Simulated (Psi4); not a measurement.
# U-wB97M-V/def2-SVP (core potential) run of SbClF (SMILES [F][Sb][Cl])

Aim: the vertical doublet–quartet gap of SbClF at U-wB97M-V/def2-SVP (core potential), from 2 runs. 

The results are computed with Psi4 1.11.

4 further runs of the same task are left out: 3 that didn't finish, 1 set aside as unsound or not needed.

**1. The structure to begin with**

SbClF: 3 atoms, total charge 0, spin state doublet. As SMILES, `[F][Sb][Cl]`. The shape is that of a PBE0-D4/def2-TZVP optimisation.

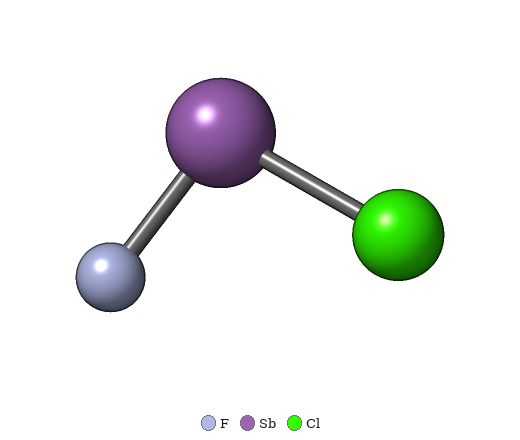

The structure, seen from a chosen angle (fluorine light blue, antimony purple, chlorine green).

**2. A single-point energy at U-wB97M-V/def2-SVP (core potential)**

Input file clfsb.inp:

```
memory 1600 mb

molecule system {
  0 2
  F     -0.878700     1.231800    -0.347600
  Sb    -0.600900    -0.658300    -0.367200
  Cl     1.468700    -0.638200     0.701500
  symmetry c1
}

set reference uks
set puream true
set e_convergence 1e-09
set d_convergence 1e-08
set scf_type pk
set dft_radial_points 99
set dft_spherical_points 590
set maxiter 200

energy('wb97m-v/def2-SVP')
```

Run with:

```console
$ psi4 -n 1 clfsb.inp clfsb.out
```

clfsb.out:

```text
[...]
    !!!  WARNING: ECP capability is in beta. Please check occupations closely.  !!!
[...]
  Running in c1 symmetry.
[...]
  Nuclear repulsion =  171.629092797369196
[...]
  Multiplicity = 2
[...]
  Nalpha       = 25
  Nbeta        = 24
[...]
    Number of basis functions: 58
[...]
   @UKS iter   1:  -799.93362342297632   -2.16217e+00   7.99687e-03 DIIS/ADIIS
[...]
   @UKS iter  13:  -800.02330958378695   -3.41061e-12   8.23311e-09 DIIS
[...]
   @S^2 Observed:                7.530964911E-01
[...]
    Orbital Energies [Eh]
    ---------------------
    Alpha Occupied:
       1A   -101.833732     2A    -24.875476     3A     -9.634450
       4A     -7.344179     5A     -7.338786     6A     -7.338087
       7A     -5.931291     8A     -4.149840     9A     -4.145844
      10A     -4.143731    11A     -1.487380    12A     -1.480255
      13A     -1.477140    14A     -1.475287    15A     -1.473847
      16A     -1.242548    17A     -0.934150    18A     -0.687039
      19A     -0.525037    20A     -0.518626    21A     -0.512164
      22A     -0.436496    23A     -0.430299    24A     -0.415387
      25A     -0.297593
    Alpha Virtual:
[...]
  @UKS Final Energy:  -800.02330958378695
   => Energetics <=
    Nuclear Repulsion Energy =            171.6290927973691964
    One-Electron Energy =               -1536.8781624243142687
    Two-Electron Energy =                 608.2437917424560965
    DFT Exchange-Correlation Energy =     -43.2140481296056365
    Empirical Dispersion Energy =           0.0000000000000000
    VV10 Nonlocal Energy =                  0.1960164303077417
    Total Energy =                       -800.0233095837869541
[...]
 Multipole Moments:
 ------------------------------------------------------------------------------------
     Multipole            Electronic (a.u.)      Nuclear  (a.u.)        Total (a.u.)
 ------------------------------------------------------------------------------------
 L = 1.  Multiply by 2.5417464519 to convert [e a0] to [Debye]
 Dipole X            :        -30.7682686           30.0452313           -0.7230374
 Dipole Y            :        -14.3861396           13.4444809           -0.9416587
 Dipole Z            :         -0.0000000           -0.0000000           -0.0000000
 Magnitude           :                                                    1.1872254
[...]
```

Wall time 67 s (1 thread of Intel Xeon at 2.50GHz (Skylake/Cascade Lake), shared host); peak memory 0.79 GiB.

**3. The quartet, same level**

Input file job.json:

```json
{
 "schema_name": "qcschema_input",
 "schema_version": 1,
 "molecule": {
  "schema_name": "qcschema_molecule",
  "schema_version": 2,
  "symbols": ["F", "Sb", "Cl"],
  "geometry": [-1.66050235, 2.32776464, -0.6568688, -1.13553643, -1.24400671, -0.69390743, 2.77544076, -1.20602321, 1.32564288],
  "molecular_charge": 0,
  "molecular_multiplicity": 4,
  "fix_symmetry": "c1",
  "fix_com": true,
  "fix_orientation": true
 },
 "driver": "energy",
 "model": {
  "method": "wb97m-v",
  "basis": "def2-SVP"
 },
 "keywords": {
  "reference": "uks",
  "puream": true,
  "e_convergence": 1e-09,
  "d_convergence": 1e-08,
  "scf_type": "pk",
  "dft_radial_points": 99,
  "dft_spherical_points": 590,
  "maxiter": 200
 }
}
```

Run with:

```console
$ psi4 --qcschema job.json -n 1 --memory 1600MB
```

stdout:

```text
[...]
    !!!  WARNING: ECP capability is in beta. Please check occupations closely.  !!!
[...]
  Running in c1 symmetry.
[...]
  Nuclear repulsion =  171.629092775516824
[...]
  Multiplicity = 4
[...]
  Nalpha       = 26
  Nbeta        = 23
[...]
    Number of basis functions: 58
[...]
   @UKS iter   1:  -799.70907445898956   -1.93861e+00   8.50624e-03 ADIIS/DIIS
[...]
   @UKS iter  24:  -799.82243954130843   -9.09495e-13   4.83467e-09 DIIS
[...]
   @S^2 Observed:                3.755367945E+00
[...]
    Orbital Energies [Eh]
    ---------------------
    Alpha Occupied:
       1A   -101.873347     2A    -24.893992     3A     -9.674476
       4A     -7.391385     5A     -7.376899     6A     -7.376550
       7A     -5.928769     8A     -4.150291     9A     -4.143005
      10A     -4.139157    11A     -1.486423    12A     -1.481049
      13A     -1.479341    14A     -1.472021    15A     -1.470370
      16A     -1.258993    17A     -0.974392    18A     -0.709029
      19A     -0.559880    20A     -0.530929    21A     -0.528371
      22A     -0.477764    23A     -0.465745    24A     -0.455790
      25A     -0.309661    26A     -0.212313
    Alpha Virtual:
[...]
  @UKS Final Energy:  -799.82243954130843
   => Energetics <=
    Nuclear Repulsion Energy =            171.6290927755168241
    One-Electron Energy =               -1536.0758014065547741
    Two-Electron Energy =                 607.6256849837275240
    DFT Exchange-Correlation Energy =     -43.1970486978003549
    Empirical Dispersion Energy =           0.0000000000000000
    VV10 Nonlocal Energy =                  0.1956328038022338
    Total Energy =                       -799.8224395413084267
[...]
 Multipole Moments:
 ------------------------------------------------------------------------------------
     Multipole            Electronic (a.u.)      Nuclear  (a.u.)        Total (a.u.)
 ------------------------------------------------------------------------------------
 L = 1.  Multiply by 2.5417464519 to convert [e a0] to [Debye]
 Dipole X            :         -6.1071486            6.1206339            0.0134853
 Dipole Y            :         27.3841692          -28.1646671           -0.7804979
 Dipole Z            :         -0.7245207            0.6642389           -0.0602819
 Magnitude           :                                                    0.7829385
[...]
```

The result, in JSON:

```text
{
 "driver": "energy",
 "model": {
  "method": "wb97m-v",
  "basis": "def2-SVP"
 },
 "success": true,
 "return_result": -799.8224395413084,
 "properties": {
  "calcinfo_nbasis": 58,
  "calcinfo_nmo": 58,
  "calcinfo_nalpha": 26,
  "calcinfo_nbeta": 23,
  "calcinfo_natom": 3,
  "nuclear_repulsion_energy": 171.62909277551682,
  "return_energy": -799.8224395413084,
  "scf_one_electron_energy": -1536.0758014065548,
  "scf_two_electron_energy": 607.6256849837275,
  "scf_vv10_energy": 0.1956328038022338,
  "scf_xc_energy": -43.197048697800355,
  "scf_dipole_moment": [0.013485253653239049, -0.7804979036273707, -0.06028187734768875],
  "scf_total_energy": -799.8224395413084,
  "scf_iterations": 24
 }
}
```

Run time: 1.9 min. Hardware: 1 thread of Intel Xeon at 2.50GHz (Skylake/Cascade Lake), shared host; peak memory 0.79 GiB.

**4. What came out**

At U-wB97M-V/def2-SVP (core potential):

| quantity | value |
| --- | --- |
| doublet: total energy | -800.02331 Eh |
| doublet: dipole moment | 3.02 D |
| doublet: HOMO energy (highest over α and β) | -8.10 eV |
| doublet: LUMO energy (lowest over α and β) | -1.17 eV |
| doublet: ⟨S²⟩ | 0.753 |
| quartet: total energy | -799.82244 Eh |
| quartet: dipole moment | 1.99 D |
| quartet: HOMO energy (highest over α and β) | -5.78 eV |
| quartet: LUMO energy (lowest over α and β) | -5.02 eV |
| quartet: ⟨S²⟩ | 3.755 |
| vertical energy of the quartet above the doublet | 5.466 eV |

What this shows: At this shape the quartet lies 5.47 eV (126 kcal/mol) above the doublet.
